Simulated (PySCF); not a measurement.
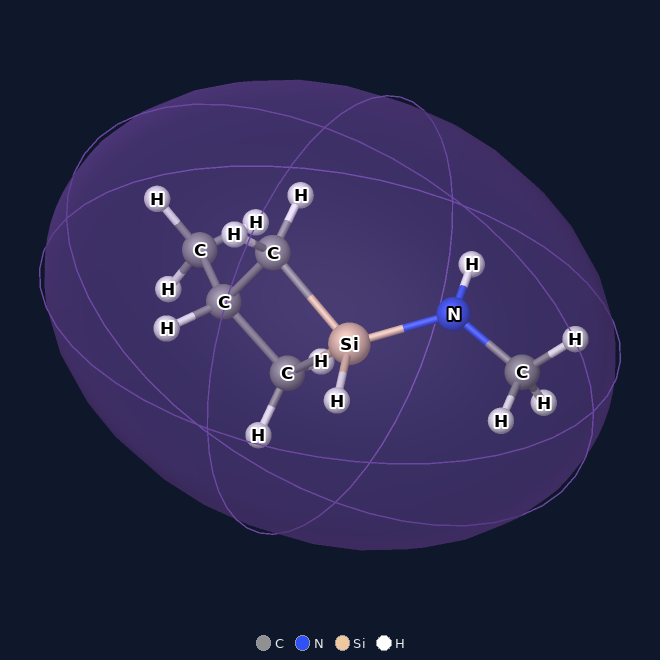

The ellipsoid shows the static dipole polarisability: its half-axes are proportional to the principal values. The geometry was computed by an optimisation with GFN2-xTB. No frequency run is at hand to confirm it as a minimum. Method: B3LYP/def2-SVPD (PySCF 2.14.0).

Give the principal values, the mean and the anisotropy.

Answer. Principal values 81.9, 84.8, 114.7 bohr³; mean 93.8 bohr³ (13.90 Å³); anisotropy 31.4 bohr³, so the longest axis is 1.40 times the shortest.

The geometry is semi-empirical. Around Si such bond lengths and angles can be off by a tenth of an ångström or more and by several degrees, and values that hang on the shape move with them.

Run time: the TDDFT B3LYP/def2-SVPD run behind this (20 atoms in its input) took 55 s of wall time on one thread of Arm Neoverse V2, with a peak memory of 0.99 GiB. The host was shared with other jobs, which can slow a run.
